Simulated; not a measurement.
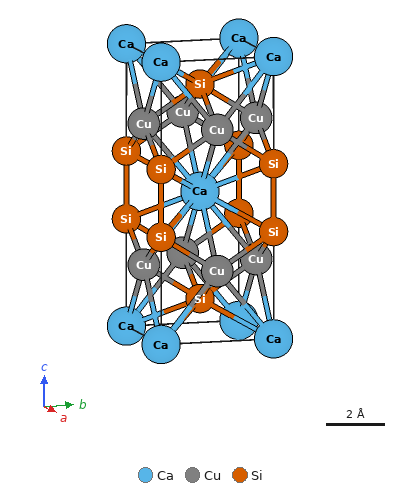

The structure as given in the input (ball-and-stick view of the cell 2 times as large as that of the calculation, set on its symmetry axes, seen slightly off an axis). An atom can appear more than once, as a periodic image.

## Run report: CaCu₂Si₂, single-point calculation

System: CaCu₂Si₂ (I4/mmm, 5 atoms in the cell).
Method: DFT, PBE, plane waves, PAW, no spin polarisation.

The structure was built on a prototype by a generator; it need not be a known phase.

**The input**
```yaml
crystal:
  lattice:
    - [-2.0317937026, 2.0317937026, 4.9421226974]
    - [2.0317937026, -2.0317937026, 4.9421226974]
    - [2.0317937026, 2.0317937026, -4.9421226974]
  atoms:
    - { symbol: Ca, position: [0.0, 0.0, 0.0] }
    - { symbol: Cu, position: [0.75, 0.25, 0.5] }
    - { symbol: Cu, position: [0.25, 0.75, 0.5] }
    - { symbol: Si, position: [0.3799411254, 0.3799411254, 0.0] }
    - { symbol: Si, position: [0.6200588746, 0.6200588746, 0.0] }
  symmetry: { detect: false }
basis:
  ecutwfc: 420
  ecutrho_ratio: 4
kpoints:
  mp_grid: { grid: [5, 5, 5] }
hamiltonian:
  xc: pbe
scf:
  occupations: { method: gaussian, width: 0.05 }
  n_extra_bands: 16
output:
  forces: true
  stress: true
  write_density: true
  write_potential: true
  elf: true
  volumetric_format: npy
```

Launched with:
```bash
dft run input.yaml --threads 8 --pin off --max-ram 15360MiB --backend cpu --events-out ev --progress --plain --runs-dir out
```

**The program's output**
```
scf.n_extra_bands = 16 over 28 filled bands (N_el = 56.0): the run solves 44 bands
Engine: dft, aarch64-unknown-linux-gnu
Pseudopotentials: kind: paw
Pseudopotential: Ca, paw, valence charge 10, recommended cutoff 420 eV (normal), Ca.paw
Pseudopotential: Cu, paw, valence charge 19, recommended cutoff 420 eV (normal), Cu.paw
Pseudopotential: Si, paw, valence charge 4, recommended cutoff 420 eV (normal), Si.paw
Functional definition: PBE
  parameter kappa = 0.804
  parameter beta = 0.06672455060314922
  exchange = pbe_x(kappa = kappa, mu = beta*pi^2/3)
  correlation = pbe_c(beta = beta)
Crystal: 5 atoms, lattice volume = 81.608 Å³
Basis set: ecut = 420 eV, 1637 PW (Γ), exchange–correlation on 80×80×80 points (8 copies of the dense FFT grid, shifted against one another)
Bands: 44, of which v1, the nominal top of the filled ones, is band 28 counted from 1 (27 counted from 0)
Symmetry: 1 space group operations
k-points: 63 of 125 (time reversal used)
Non-local potential: Ca, projectors of the file, l = 0: 3, l = 1: 2, l = 2: 2
Non-local potential: Cu, projectors of the file, l = 0: 3, l = 1: 2, l = 2: 3, l = 3: 1
Non-local potential: Si, projectors of the file, l = 0: 2, l = 1: 2, l = 2: 2
PAW form: soft (Blöchl's): semilocal exchange-correlation on the pseudo side does not see the compensation charge
PAW one-centre angular grid: Ca, 110 points (default); XC on 64 Gauss nodes
PAW one-centre angular grid: Cu, 590 points (default); XC on 64 Gauss nodes
PAW one-centre angular grid: Si, 110 points (default); XC on 64 Gauss nodes
Initial density: superposition of atomic densities (neutral atoms: chi_scale 0, normalization atom), corrected by the library's trained network
Initial wavefunctions: pseudopotential atomic-orbital guess
Functional: x = pbe(κ = 0.804, μ = 0.2195149727645171), c = pbe(β = 0.06672455060314922)
SCF iter   1: F=—  HF=-16340.867676 eV  |F-HF|=—  |Δ(HF+E_count)|=         —  Δρ=1.98e-3  dr2=2.91e-3  ethr=1.77e-3  ⟨swp⟩=6.2  Hψ=12709  notcnv=0  defer=295
preconditioner: auto → Resta (q_TF=auto, 2.562 Å⁻¹)  ε∞=4.9  [insulator: Δε(μ)=0.163 eV  Ē_g=12.879 eV  σ=0.050 eV  W_gap=0.62  n_scr=32 (ndim 8)  ℏωp=25.3 eV  f_vac=0.000  D(μ)=1.37/eV (n_scr^D=10)  ε∞_Penn≈4.9]
SCF iter   2: F=—  HF=-16340.868422 eV  |F-HF|=—  |Δ(HF+E_count)|=   7.46e-4  Δρ=1.15e-3  dr2=9.11e-4  ethr=5.20e-6  ⟨swp⟩=2.0  Hψ=4474  notcnv=0  defer=406
SCF iter   3: F=—  HF=-16340.868293 eV  |F-HF|=—  |Δ(HF+E_count)|=   1.29e-4  Δρ=4.87e-4  dr2=2.65e-4  ethr=1.63e-6  ⟨swp⟩=2.1  Hψ=2645  notcnv=0  defer=406
SCF iter   4: F=—  HF=-16340.868268 eV  |F-HF|=—  |Δ(HF+E_count)|=   2.53e-5  Δρ=1.22e-4  dr2=1.41e-5  ethr=4.73e-7  ⟨swp⟩=2.0  Hψ=3235  notcnv=0  defer=406
SCF iter   5: F=—  HF=-16340.868266 eV  |F-HF|=—  |Δ(HF+E_count)|=   2.08e-6  Δρ=1.10e-4  dr2=1.08e-5  ethr=2.51e-8  ⟨swp⟩=2.1  Hψ=3399  notcnv=0  defer=406
SCF iter   6: F=—  HF=-16340.868264 eV  |F-HF|=—  |Δ(HF+E_count)|=   1.49e-6  Δρ=2.91e-5  dr2=8.46e-7  ethr=1.93e-8  ⟨swp⟩=1.6  Hψ=2320  notcnv=0  defer=406
SCF iter   7: F=-16340.868264 eV  HF=-16340.868264 eV  |F-HF|=1.29e-8  |Δ(HF+E_count)|=   1.41e-7  Δρ=3.08e-6  dr2=9.34e-9  ethr=1.79e-10  ⟨swp⟩=12.5  Hψ=19235  notcnv=0
SCF 1 converged in 7 iterations: F = -16340.868264 eV  dr2 = 9.34e-9
  greatest PAW one-centre occupation: 1.000 electrons in one spin orbital (limit 2), on the Cu atom at site 2 (counted from 0), in its partial waves of l = 0
```

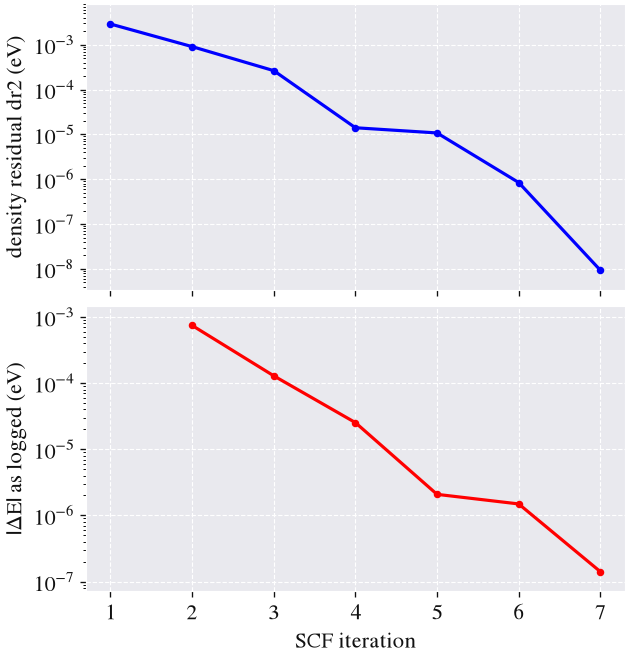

Convergence of the self-consistent field: density residual dr2 and size of the energy change against the SCF iteration. The residual falls at every step.

```
SCF converged after 7 iterations
Free energy (F): -16340.868264 eV
Harris-Foulkes:  -16340.868264 eV  (|F-HF|=1.29e-8)
Internal energy: -16340.866548 eV  (E = F + TS)
E sigma→0 (E₀):  -16340.867406 eV
Entropy (-TS):   -0.001716 eV (-0.343 meV/atom)
Fermi energy:    10.960262 eV
--- Per-component energies (eV) ---
  E_band       = -1017.083210
  E_kinetic    = 960.520154
  E_local      = -12027.091309  (includes V_loc(G=0)·N_el)
  E_nonlocal   = 887.961679
  E_hartree    = 5312.167947
  E_xc         = -429.292568
  E_vxc        = -499.324186  (∫ρ·V_xc dr)
  E_paw        = -5204.212901  (= ΣΔE_a)
  E_vpaw       = -963.477298  (= ΣTr[D̂ρ^β])
  E_aug_tail   = 0.000538  (compensation charges beyond the density's cutoff)
  E_ewald      = -5840.920087
  E_smearing   = -0.001716  (= −TS)
  E_closure    = 0.000000  (closes the sum)
  Σ components = -16340.868264   (vs F -16340.868264, Δ=0.00e0)
--- Forces (eV/Å), atoms counted from 1 ---
  atom   1  Ca     0.00000021     0.00000006     0.00000036
  atom   2  Cu    -0.00000009     0.00000014     0.00000025
  atom   3  Cu     0.00000003    -0.00000020    -0.00000029
  atom   4  Si    -0.00000009    -0.00000010     0.07281846
  atom   5  Si     0.00000002     0.00000000    -0.07281844
  max |Σ_I F_I| component: 3.52e-7 eV/Å
--- Stress (GPa, compression-positive) ---
        0.175949       0.000001       0.000000
        0.000001       0.175950       0.000001
        0.000000       0.000001       0.299588
  P = ⅓ Tr σ = 0.2172 GPa (2.172 kbar)
--- Band table (eV; the first three rows and the last of 63) ---
  k-point 0: bands = ["-102.2287", "-102.2272", "-59.6041", "-59.6019", "-59.5877", "-59.5877", "-59.5753", "-59.5753", "-29.3315", "-10.4103", "-10.3721", "-10.3721", "0.2509", "4.3175", "5.3892", "6.8111", "6.8111", "6.9586", "7.6302", "7.6666", "7.6666", "7.8330", "8.0435", "8.1799", "8.4485", "9.7278", "9.7278", "11.6706", "11.8755", "11.8755", "13.4794", "14.4156", "14.8611", "15.2389", "16.0193", "16.6529", "16.6529", "19.3657", "19.4720", "19.4720", "20.3805", "21.1818", "21.1818", "21.4804"]
  k-point 1: bands = ["-102.2284", "-102.2274", "-59.6037", "-59.6023", "-59.5880", "-59.5830", "-59.5800", "-59.5750", "-29.3291", "-10.4048", "-10.3983", "-10.3928", "0.8421", "4.2602", "5.6937", "6.5350", "6.9769", "7.1427", "7.1513", "7.2574", "7.7522", "7.8804", "7.8852", "8.0356", "8.3328", "9.2124", "9.3061", "9.9235", "10.5306", "14.4774", "14.8031", "15.1637", "15.6473", "15.8113", "16.0728", "16.5490", "16.8387", "18.0550", "18.5010", "19.3281", "19.8488", "20.3216", "21.1296", "21.4705"]
  k-point 2: bands = ["-102.2280", "-102.2278", "-59.6031", "-59.6029", "-59.5887", "-59.5875", "-59.5756", "-59.5744", "-29.3253", "-10.4301", "-10.4263", "-10.3968", "1.9422", "4.2378", "5.4856", "5.9190", "7.1046", "7.2748", "7.3231", "7.4341", "7.5690", "7.6502", "7.7877", "7.8740", "7.8964", "8.8167", "9.0525", "9.3643", "9.7494", "13.6570", "13.9201", "14.9762", "16.0059", "16.2658", "16.4668", "16.7328", "17.0907", "19.1670", "19.7958", "19.9953", "20.7567", "21.5890", "21.7173", "22.6249"]
  k-point 62: bands = ["-102.2281", "-102.2277", "-59.6032", "-59.6027", "-59.5871", "-59.5840", "-59.5790", "-59.5759", "-29.3271", "-10.4377", "-10.4014", "-10.3889", "1.5634", "3.8064", "5.7236", "6.4690", "6.8138", "7.0952", "7.2647", "7.3394", "7.5951", "7.7024", "7.7347", "7.7996", "7.9847", "8.8897", "9.6751", "9.9843", "10.5538", "13.8528", "14.6898", "15.0750", "15.3282", "15.9092", "16.0719", "17.0265", "17.5250", "17.8454", "18.9764", "19.4385", "20.4086", "20.9299", "21.6153", "21.8706"]
```

**File rho_z.tsv**
```
# z_ang	rho[e/angstrom^3]
# format = dft-planar-average/11
# lattice	-2.031793703	2.031793703	4.942122697
# lattice	2.031793703	-2.031793703	4.942122697
# lattice	2.031793703	2.031793703	-4.942122697
# sites	5
# site	20	0.000000000	0.000000000	0.000000000
# site	29	0.000000000	2.031793703	2.471061349
# site	29	2.031793703	0.000000000	2.471061349
# site	14	0.000000000	0.000000000	3.755431319
# site	14	0.000000000	0.000000000	6.128814076
0.000000	4.667070e-1
0.142918	4.633543e-1
0.285836	4.534202e-1
0.428754	4.374569e-1
0.571673	4.166476e-1
0.714591	3.926692e-1
0.857509	3.675452e-1
1.000427	3.439107e-1
1.143345	3.253339e-1
1.286263	3.161249e-1
1.429181	3.209873e-1
1.572099	3.454511e-1
1.715018	3.971431e-1
1.857936	4.866424e-1
2.000854	6.263219e-1
2.143772	8.258909e-1
2.286690	1.084115e0
2.429608	1.378920e0
2.572526	1.662762e0
2.715445	1.871652e0
2.858363	1.948886e0
3.001281	1.871652e0
3.144199	1.662762e0
3.287117	1.378920e0
3.430035	1.084115e0
3.572953	8.258909e-1
3.715871	6.263219e-1
3.858790	4.866424e-1
4.001708	3.971431e-1
4.144626	3.454511e-1
4.287544	3.209873e-1
4.430462	3.161249e-1
4.573380	3.253339e-1
4.716298	3.439107e-1
4.859216	3.675452e-1
5.002135	3.926692e-1
5.145053	4.166476e-1
5.287971	4.374569e-1
5.430889	4.534202e-1
5.573807	4.633543e-1
```

**File v_z.tsv**
```
# z_ang	v_es[eV]	v_tot[eV]
# format = dft-planar-average/11
# xc	pbe
# density_cutoff_ev	1680
# datasets	Ca=:simpson_from_first_knot:soft	Cu=:simpson_from_first_knot:soft	Si=:simpson_from_first_knot:soft
# lattice	-2.031793703	2.031793703	4.942122697
# lattice	2.031793703	-2.031793703	4.942122697
# lattice	2.031793703	2.031793703	-4.942122697
# sites	5
# site	20	0.000000000	0.000000000	0.000000000
# site	29	0.000000000	2.031793703	2.471061349
# site	29	2.031793703	0.000000000	2.471061349
# site	14	0.000000000	0.000000000	3.755431319
# site	14	0.000000000	0.000000000	6.128814076
0.000000	-4.804398e-1	-1.198192e1
0.142918	-3.646323e-1	-1.184246e1
0.285836	-2.275636e-2	-1.143113e1
0.428754	5.279968e-1	-1.076748e1
0.571673	1.259342e0	-9.881604e0
0.714591	2.132251e0	-8.819302e0
0.857509	3.095112e0	-7.651468e0
1.000427	4.069490e0	-6.486214e0
1.143345	4.960156e0	-5.445600e0
1.286263	5.680401e0	-4.627569e0
1.429181	6.165801e0	-4.090741e0
1.572099	6.387951e0	-3.849343e0
1.715018	6.368403e0	-3.869442e0
1.857936	6.177150e0	-4.076337e0
2.000854	5.902633e0	-4.384773e0
2.143772	5.610990e0	-4.734176e0
2.286690	5.342108e0	-5.083795e0
2.429608	5.121153e0	-5.396086e0
2.572526	4.959276e0	-5.640126e0
2.715445	4.861231e0	-5.793652e0
2.858363	4.828372e0	-5.845846e0
3.001281	4.861231e0	-5.793652e0
3.144199	4.959276e0	-5.640126e0
3.287117	5.121153e0	-5.396086e0
3.430035	5.342108e0	-5.083795e0
3.572953	5.610990e0	-4.734176e0
3.715871	5.902633e0	-4.384774e0
3.858790	6.177150e0	-4.076337e0
4.001708	6.368403e0	-3.869442e0
4.144626	6.387951e0	-3.849343e0
4.287544	6.165801e0	-4.090741e0
4.430462	5.680401e0	-4.627569e0
4.573380	4.960156e0	-5.445600e0
4.716298	4.069490e0	-6.486214e0
4.859216	3.095112e0	-7.651468e0
5.002135	2.132251e0	-8.819302e0
5.145053	1.259342e0	-9.881604e0
5.287971	5.279968e-1	-1.076748e1
5.430889	-2.275636e-2	-1.143113e1
5.573807	-3.646323e-1	-1.184246e1
```

**Summary**

- outcome: converged
- space group (tolerance 0.01 Å): I4/mmm (139)
- electrons treated: 56
- free energy: −16340.8683 eV
- Fermi energy: 10.960 eV
- pressure: 0.22 GPa
- largest force (length of the vector): 0.073 eV/Å
- hardware: 8 threads of Arm Neoverse V2, 112 GiB of memory available, shared host
- wall time: 4 s (CPU time 30 s)
- peak memory: 0.56 GiB

Settings chosen away from the usual ones: crystal.symmetry = {"detect": false}, scf.n_extra_bands = 16, kpoints.mp_grid.grid = [5, 5, 5]. These settings are looser than, or depart from, a standard set-up, so the numbers are not reference values for this system.
